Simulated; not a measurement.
CH₂LiO₂ (doublet)

The calculation's input:

```
crystal:
  periodic: [false, false, false]
  atoms:
    - {symbol: C, position_ang: [0.190775, 0.303339, 0.123383]}
    - {symbol: Li, position_ang: [0.529038, -1.788858, 0.747404]}
    - {symbol: O, position_ang: [-0.523681, -0.712603, -0.200047]}
    - {symbol: O, position_ang: [1.447273, -0.188928, 0.866234]}
    - {symbol: H, position_ang: [0.515937, 1.023010, -0.645602]}
    - {symbol: H, position_ang: [1.666122, 0.459278, 1.540185]}
basis:
  gaussian: {orbitals: def2-TZVPD}
magnetization: {spin_polarized: true, initial_magnetization: 1}
output: {forces: true, orbitals: {seedname: orbitals}}
hamiltonian: {xc: {name: PBE0}}
```

Command:

```sh
dft run input.yaml --threads 2 --pin off --max-ram 4350MiB --events-out events.jsonl --progress --plain --runs-dir runs
```

Geometry: B3LYP-D3(BJ)/6-311G**.

All numbers below come from an electronic-structure code, isolated molecule in a Gaussian basis; Kohn-Sham density functional theory, functional PBE0.

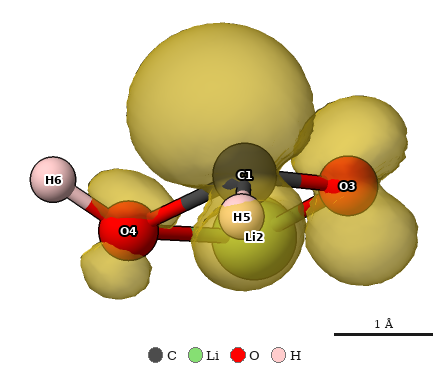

Figure 1. Isosurface of the spin density at +0.03 e/Å³ (yellow), seen from one side.

Where is the unpaired spin?

Answer. The unpaired spin (1 electron) lies mostly on C1 (about 0.6), O3 (about 0.2) and H5 (about 0.1), in electrons by Hirshfeld's partition.

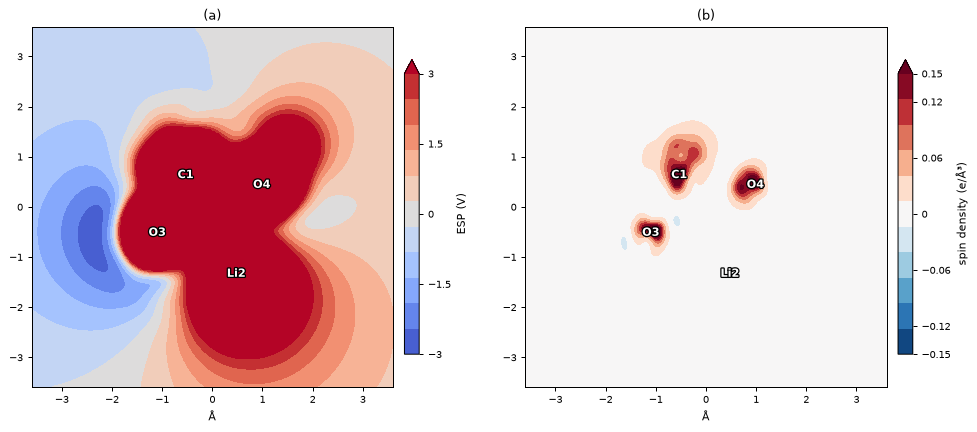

Figure 2. (a) molecular electrostatic potential; (b) spin density on the plane of atoms C1, Li2 and O3.

Interpret the plot.

Answer.
- The plane passes through C, Li and O nuclei.
- In this plane, outside the dense part of the molecule, the potential is most negative (−2.8 V) near O3.

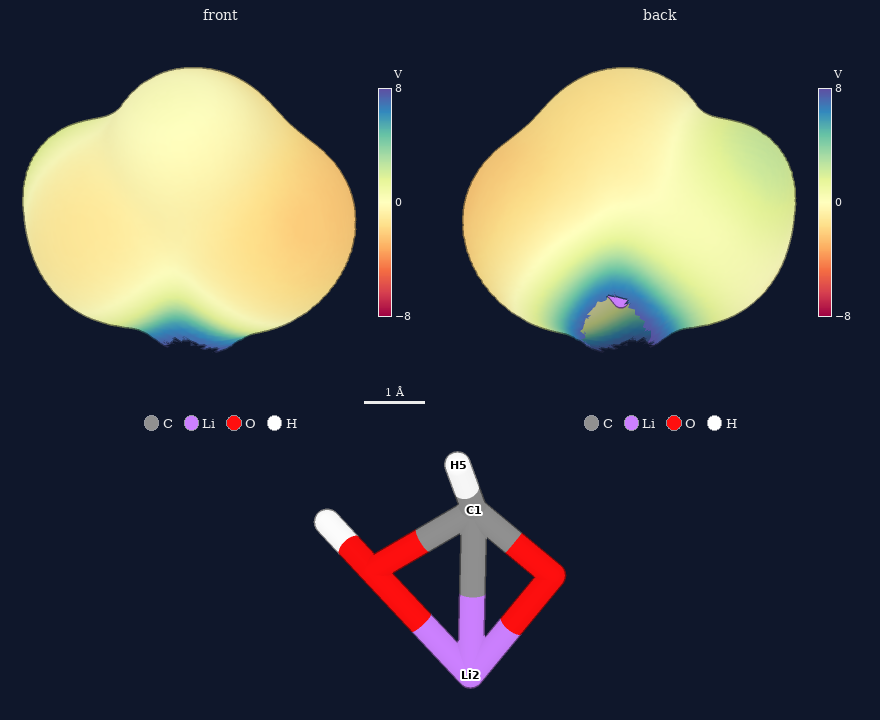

Figure 3. The molecular electrostatic potential painted on the density surface at 0.002 e/bohr³, seen from the front and from behind; the colour scale runs from red (negative) to blue (positive). The bare structure is drawn below in the same view.

Where is the surface potential most negative and most positive?

Answer. The most negative region (about −2.3 V) lies over O3, the most positive (about +7.5 V) over Li2. O3 is a likely acceptor of a hydrogen bond.

The run behind this (6 atoms in its input) needed 3.6 s on 2 threads of Arm Neoverse V2. The host was shared, so the time is rough. The program was a development build.
